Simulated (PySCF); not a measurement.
**Single-point calculation of C$_{5}$H$_{20}$F$_{2}$O$_{3}$Si$_{5}$**

The run: single-point calculation of C$_{5}$H$_{20}$F$_{2}$O$_{3}$Si$_{5}$, SMILES C[Si@H](CC[Si](F)(F)CC[Si@H](O)O[SiH3])O[SiH3]. Method and program: r2SCAN/6-31G* single-point energy, gas phase (PySCF 2.14.0).

The geometry comes from this level: GFN2-xTB.

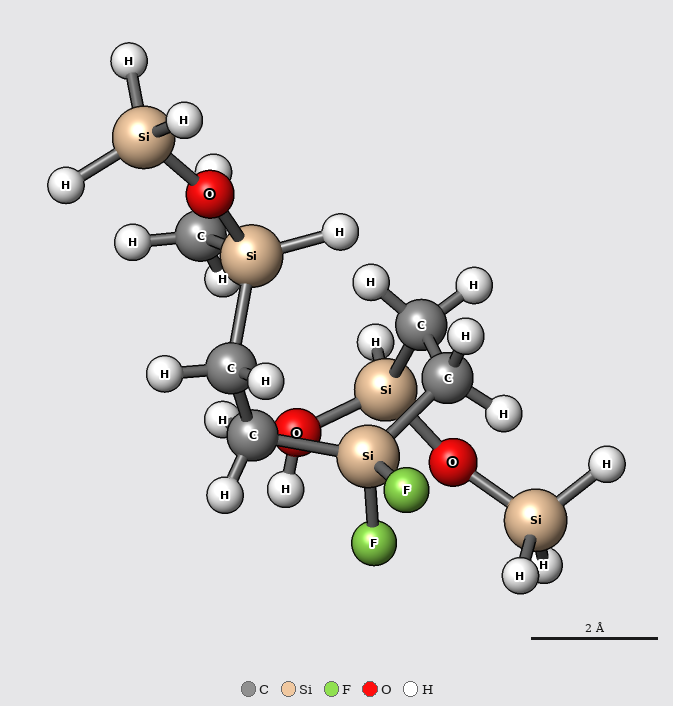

Figure 1. The structure as given in the input (ball-and-stick view, seen at a tilt). Bond lengths as drawn: C–C 1.53 Å, C–H 1.09 to 1.10 Å, C–Si 1.89 to 1.90 Å, F–Si 1.62 Å, H–O 0.95 Å, H–Si 1.46 to 1.47 Å and O–Si 1.62 to 1.63 Å.

**Input**
```
{"job": {"xc": "r2SCAN", "basis": "6-31G*", "kind": "sp"}, "charge": 0, "multiplicity": 1}
C     -1.768875    -0.006830    -1.819292
Si    -2.287364     0.509134    -0.065580
C     -2.069345    -0.937565     1.148992
C     -0.690782    -1.604987     1.106132
Si     0.722133    -0.627926     1.893532
F      0.372118    -0.433760     3.463387
F      1.955490    -1.662812     2.056901
C      1.350428     1.059474     1.315698
C      1.547110     1.243638    -0.193074
Si     2.673770    -0.065981    -0.973896
O      1.847656    -1.466621    -0.914324
O      4.066246    -0.215706    -0.159137
Si     5.089926     0.036180     1.074441
O     -3.866525     0.906694    -0.063095
Si    -5.445793     0.940989    -0.408056
H     -0.739909    -0.352531    -1.853455
H     -1.859974     0.822253    -2.515377
H     -2.399902    -0.810633    -2.191187
H     -1.654806     1.754447     0.382483
H     -2.826871    -1.692254     0.919587
H     -2.275818    -0.605046     2.167360
H     -0.443255    -1.857123     0.076001
H     -0.743645    -2.553680     1.650853
H      2.311754     1.225801     1.810816
H      0.675926     1.835922     1.684746
H      1.963991     2.236548    -0.371126
H      0.576484     1.227064    -0.685370
H      3.080065     0.225573    -2.343992
H      2.302763    -2.273602    -0.687675
H      4.569528    -0.631659     2.262474
H      6.342493    -0.541448     0.591286
H      5.200951     1.483890     1.276388
H     -5.944472    -0.434969    -0.428558
H     -6.049431     1.729415     0.662362
H     -5.593494     1.570666    -1.720144
```

The first line tells a small driver script what to run in PySCF; the rest is the geometry in Å.

Run on 1 CPU thread, shared host.

Launch command:
```bash
OMP_NUM_THREADS=1 python <driver script> task.json out
```

**What the program printed**
```
coarse grid: 133544 points
cycle   1  E = -2074.7048143656  dE =  1.347e+00  |g| = 1.586e+00  |ddm| = 5.344e+00
cycle   2  E = -2073.6860102518  dE =  1.019e+00  |g| = 2.761e+00  |ddm| = 3.578e+00
cycle   3  E = -2075.1632208125  dE = -1.477e+00  |g| = 3.207e-01  |ddm| = 2.639e+00
cycle   4  E = -2075.1844346734  dE = -2.121e-02  |g| = 1.153e-01  |ddm| = 3.821e-01
cycle   5  E = -2075.1872670906  dE = -2.832e-03  |g| = 3.097e-02  |ddm| = 1.204e-01
cycle   6  E = -2075.1874562290  dE = -1.891e-04  |g| = 1.018e-02  |ddm| = 3.409e-02
cycle   7  E = -2075.1874784561  dE = -2.223e-05  |g| = 1.639e-03  |ddm| = 9.906e-03
cycle   8  E = -2075.1874790697  dE = -6.136e-07  |g| = 5.380e-04  |ddm| = 2.214e-03
final grid: 279944 points
cycle   9  E = -2075.1865457057  dE = -1.444e-06  |g| = 2.744e-03  |ddm| = 6.649e-03
cycle  10  E = -2075.1865428825  dE =  2.823e-06  |g| = 4.697e-03  |ddm| = 6.001e-03
cycle  11  E = -2075.1865471894  dE = -4.307e-06  |g| = 3.426e-04  |ddm| = 3.804e-03
cycle  12  E = -2075.1865472149  dE = -2.549e-08  |g| = 8.254e-05  |ddm| = 3.701e-04
cycle  13  E = -2075.1865472164  dE = -1.458e-09  |g| = 2.261e-05  |ddm| = 9.292e-05
cycle  14  E = -2075.1865472165  dE = -1.037e-10  |g| = 5.951e-06  |ddm| = 2.404e-05
```

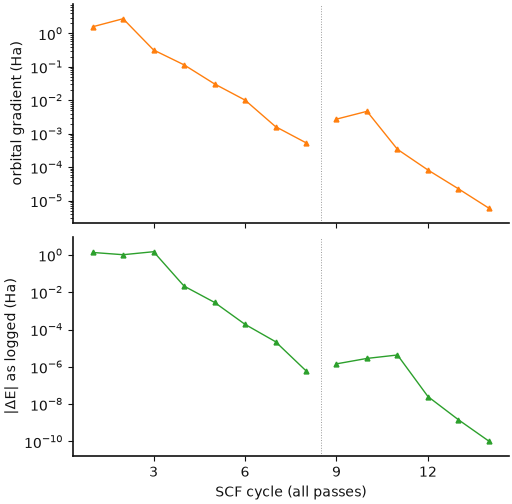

Figure 2. Convergence of the self-consistent field: orbital gradient and size of the energy change against the SCF cycle. The dotted line marks the change from a coarse to the final integration grid. The first 8 cycles use a coarse grid, the final grid takes over at cycle 9, and the field converges after 14 cycles in all.

```
converged SCF energy = -2075.1865472165
```

**Summary**

| quantity | value |
| --- | --- |
| outcome | converged |
| total energy | −2075.186547 hartree |
| HOMO | −6.70 eV |
| LUMO | −0.06 eV |
| dipole moment | 1.82 D |
| wall time | 2.3 min |
| peak memory | 0.86 GiB |

Hardware: one thread of Arm Neoverse V1. The machine was shared with other jobs.
